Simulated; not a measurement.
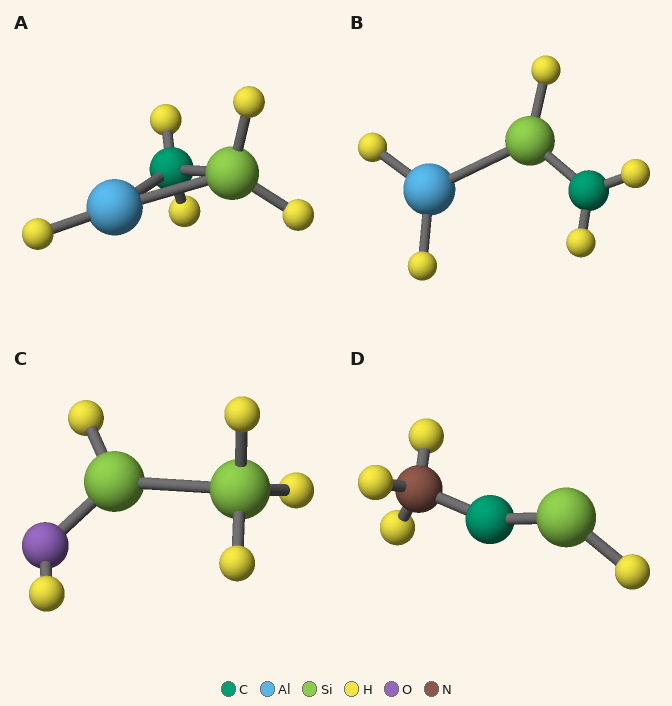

Simulated data, not a measurement (program: the program).

Which panel belongs to which SMILES?
(1) [NH3+]C#[SiH]
(2) C=[SiH][AlH2]
(3) [CH2]1[AlH][SiH2]1
(4) [H]/[O+]=[SiH]\[SiH3]

Answer. A is (3), B is (2), C is (4), D is (1).

Time and hardware: 4 timed runs behind this (inputs of 7 to 8 atoms) needed 22 to 56 s of wall time each, on 2 threads of various Arm Neoverse processors. The hosts were shared, and the program was a development build.
